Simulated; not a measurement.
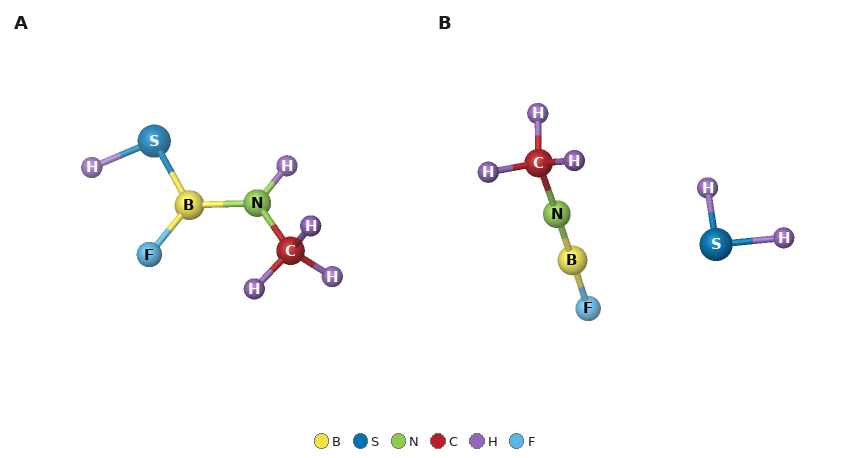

2 stationary structures of one formula. Geometries: PBE0-D4/def2-TZVP. Electronic energies: r2SCAN0-D4/def2-TZVPP, without zero-point energy. Each is one conformer, not always the lowest.

Which is lowest in energy, and by how much?

Answer. A is lowest (a minimum); B lies 60.4 kcal/mol above it (a minimum).

Give E(B) − E(A) in kcal/mol at these levels too: B3LYP-D4/def2-TZVPP; PBE0-D4/def2-SVP; ωB97M-V/def2-TZVPP; PBE-QIDH (frozen core)/def2-TZVPP; RHF-MP2 (frozen core)/def2-QZVPP; BLYP-D4/def2-TZVPP; RHF-CCSD(T) (frozen core)/def2-TZVPP; PBE-D4/def2-SVP.

```csv
level,E(B) − E(A) (kcal/mol)
B3LYP-D4/def2-TZVPP,+53.5
PBE0-D4/def2-SVP,+60.6
ωB97M-V/def2-TZVPP,+56.6
PBE-QIDH (frozen core)/def2-TZVPP,+60.2
RHF-MP2 (frozen core)/def2-QZVPP,+55.8
BLYP-D4/def2-TZVPP,+50.1
RHF-CCSD(T) (frozen core)/def2-TZVPP,+56.3
PBE-D4/def2-SVP,+57.2
```

Run times: 18 timed runs behind this (inputs of 10 atoms) took 0.65 s to 1.7 min of wall time each (median 3.5 s), on 4 threads of Arm Neoverse V1. The hosts were shared, so the times are rough. The program was a development build.
